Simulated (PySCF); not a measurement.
**C$_{3}$H$_{7}$FPSi$_{2}$ (doublet): density, localisation and related maps**

Input

```
{"job": {"kind": "epr", "basis": "pcH-1"}, "charge": 0, "multiplicity": 2}
C     -3.463904     0.646142     0.592712
C     -2.341196     0.253412    -0.025501
C     -1.319733    -0.108770    -0.619856
Si     0.260647    -0.654037    -1.347668
Si     1.798518    -0.864390     0.404369
F      2.917384    -1.927692    -0.099230
P      2.971489     0.943119     1.031503
H     -4.205607    -0.070965     0.897237
H     -3.649081     1.685847     0.796677
H      0.701339     0.355987    -2.326214
H      0.063604    -1.934542    -2.036437
H      1.336563    -1.501105     1.639271
H      3.087366     1.483587    -0.239145
H      1.841932     1.692933     1.310116
```

Run with:

```sh
OMP_NUM_THREADS=1 python probes_run.py task.json out
```

Geometry: GFN2-xTB.

The calculation used UKS B3LYP, pcH-1 on C F H P Si, non-relativistic, mean-field spin-orbit, GIAO in PySCF 2.14.0, density-fitted response routines.

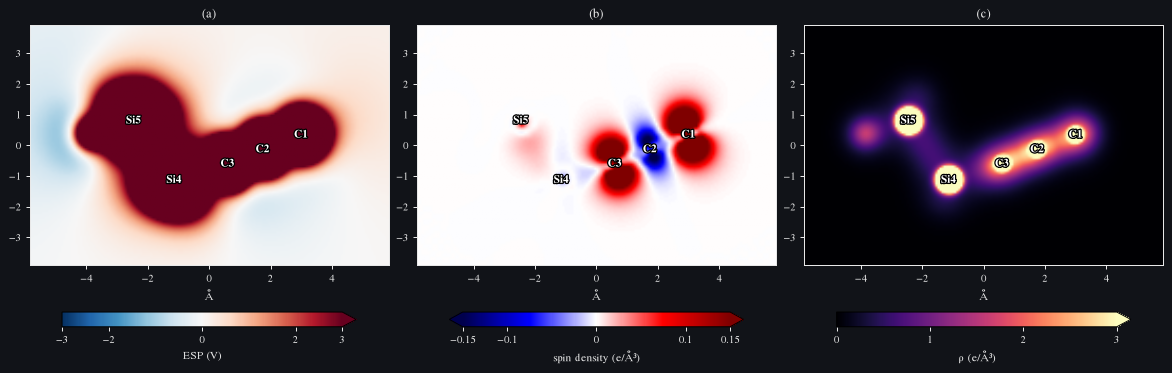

Figure 1. (a) electrostatic potential; (b) spin density; (c) total electron density on the plane of atoms C3, Si4 and Si5.

Q: Read the bonding off the picture.

A: The plane passes through C and Si nuclei.
C–C (1.24 Å): ρ at the midpoint is about 2.6 e/Å³.
C–Si (1.82 Å): ρ at the midpoint is about 0.95 e/Å³.
Si–Si (2.34 Å): ρ is about 0.67 e/Å³ halfway.
C–C (1.34 Å): ρ is about 2.2 e/Å³ halfway.
The unpaired spin (1 electron) lies mostly on C1 (about 0.5) and C3 (about 0.4), in electrons by Hirshfeld's partition.
In this plane, outside the dense part of the molecule, the potential is most negative (−1.1 V) near F6, which lies off the plane.

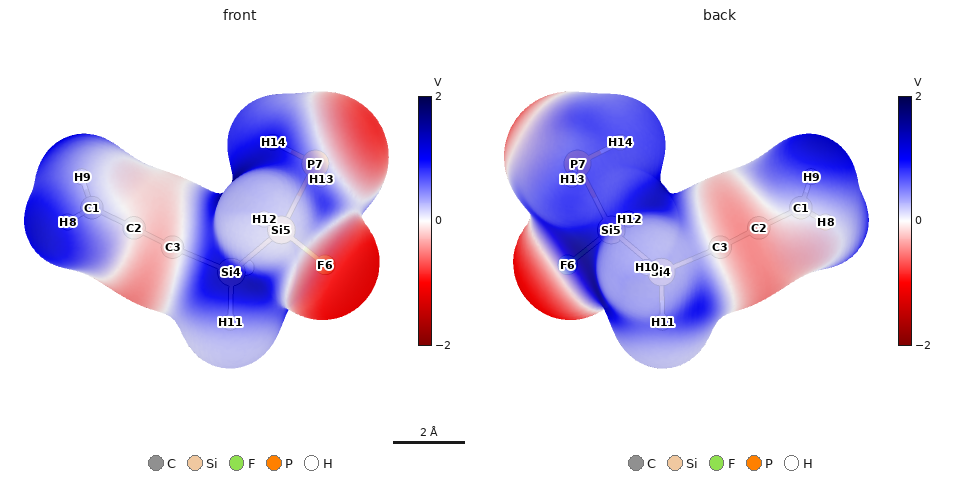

Figure 2. The molecular electrostatic potential painted on the density surface at 0.002 e/bohr³, seen from the front and from behind; red is negative and blue positive.

Q: Describe the electrostatic potential map.

A: The most negative region (about −1.1 V) lies over F6, the most positive (about +1.6 V) over Si4 and Si5.

Cost: the PySCF run behind this (14 atoms in its input) needed 1.7 min of wall time on one thread of Arm Neoverse V2, with a peak memory of 0.95 GiB. The host was shared, so the time is rough.
